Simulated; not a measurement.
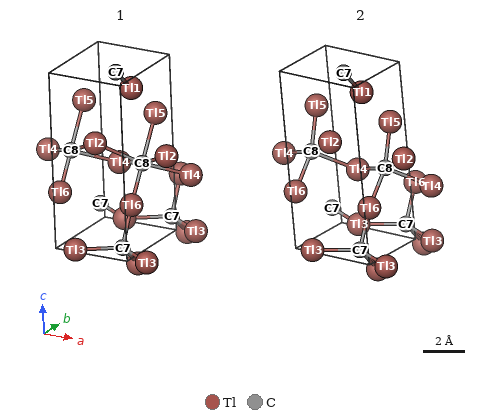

Two geometries of crystalline Tl3C (a generated structure, set up in P1) (coarse preliminary run), drawn at one scale. One is the start of a relaxation, the other its converged end. The picture is a ball-and-stick view of the cell of the calculation, seen slightly off an axis.

All numbers below come from DFT PBE, scalar-relativistic, plane waves, PAW. (plane-wave cutoff 420 eV; k-point mesh 4 × 4 × 2; occupations gaussian; smearing width 0.1 eV; no spin polarisation; cell and atoms relaxed; force threshold 0.04 eV/Å; at most 70 steps)

Which of the two is the end point?

Answer. Structure 1 is the relaxed one. Over 5 accepted moves (6 points after the start) the energy falls by 32.9 meV per atom. Largest force component: 0.52 eV/Å at the start, 0.03 eV/Å at the end. Pressure: 0.84 GPa at the start and 0.01 GPa at the end. The SCF was repeated once at an unchanged geometry on a basis and grid sized afresh for the cell, which shifted the energy by 0.7 meV per atom at most. The largest move relative to the cell is that of C8, 0.35 Å along [−3 −2 0]. Largest moves by element: C 0.35 Å, Tl 0.20 Å. The volume changes by +0.8 %, with a 4.101 → 3.951 Å (−3.7 %), b 5.420 → 5.683 Å (+4.9 %), c 9.822 → 9.648 Å (−1.8 %), α 101.3° → 97.2°, β 94.8° → 90.7°, γ 90.7° → 90.0°. Some distances before and after: Tl2–C8 3.140 → 2.661 Å, Tl5–C8 2.325 → 2.637 Å, Tl1–C7 2.407 → 2.352 Å, Tl4–C8 2.662 → 2.616 Å. Bond angles that change, for instance: Tl4–C8–Tl5 102.6° → 86.0°, Tl5–C8–Tl6 164.3° → 179.3°, Tl1–C7–Tl3 106.9° → 116.0°. The space group stays P1 (No. 1). The run took 2.2 min on 1 thread of Arm Neoverse V1, on a shared host, peak memory 0.48 GiB.

Limits of the set-up: the k-point mesh is coarse for a cell with partly filled bands.
